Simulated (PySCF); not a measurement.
```xyz
6

C    -0.5159   -0.1575    0.0543
C     0.8663    0.2485   -0.1078
P     2.3343    0.6769   -0.2729
H    -1.1962    0.6240   -0.2968
H    -0.7247   -1.0682   -0.5144
H    -0.7426   -0.3550    1.1060
```

Geometry: PBE0-D3(BJ)/def2-TZVP.

Theory: PBE0/pcSseg-2, SCF density, gas phase, non-relativistic (PySCF).

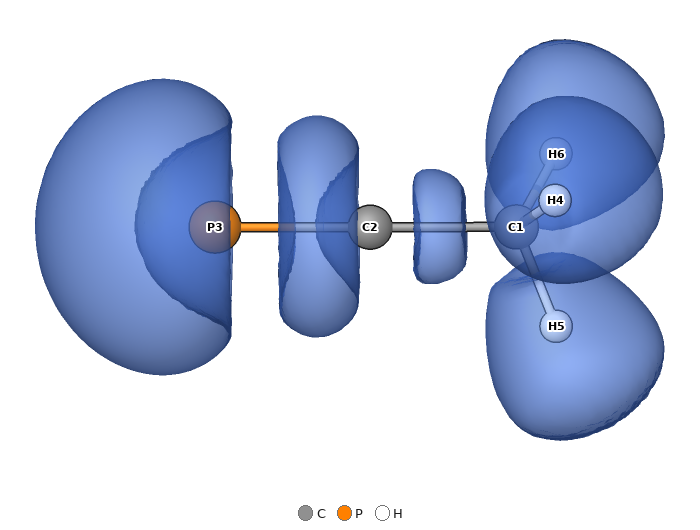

C2H3P. Isosurface of the ELF at 0.75 (blue), seen across its widest extent. Core shells and regions of very low density are left out.

What do the ELF domains correspond to?

Answer. The surface consists of one region between bonded C–C atoms (shared pairs), one region between bonded C–P atoms (shared pairs), three regions around hydrogen nuclei and one lobe on P, pointing away from the bonds (lone pairs).

Values along some short contacts:
C–C (1.45 Å): the ELF peaks at about 0.95 between the atoms (localised, covalent bonding). C–P (1.54 Å): the ELF peaks at about 0.85 between the atoms; localised, covalent bonding.

Time and hardware: the PBE0/pcSseg-2 NMR shielding run behind this (6 atoms in its input) took 15 s of wall time on one thread of Arm Neoverse N1, with a peak memory of 0.58 GiB. The host was shared with other jobs.
